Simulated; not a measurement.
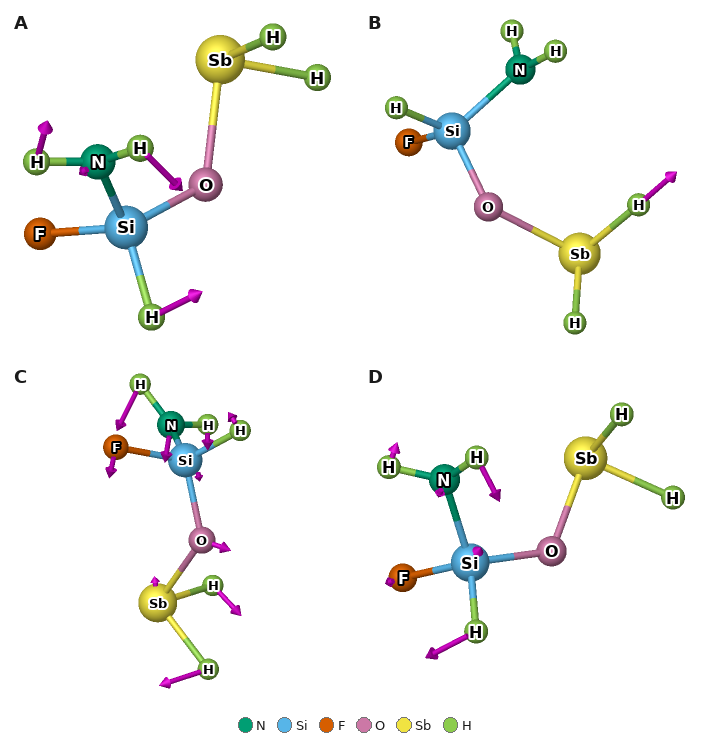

4 normal modes of one molecule or complex, as arrows. Harmonic vibrations computed with RKS PBE0-D4/def2-TZVP, core potentials on Sb at a stationary point of the same level.

Match the panels to the wavenumbers 71 cm⁻¹, 761 cm⁻¹, 935 cm⁻¹, 1930 cm⁻¹.

Answer. A: 761 cm⁻¹, H–N–Si bending
B: 1930 cm⁻¹, Sb–H stretching
C: 71 cm⁻¹
D: 935 cm⁻¹

The PBE0-D4/def2-TZVP vibrational analysis behind this (10 atoms in its input) needed 3.2 min (wall time) on 4 threads of Arm Neoverse V1. The host was shared with other jobs. The program was a development build.
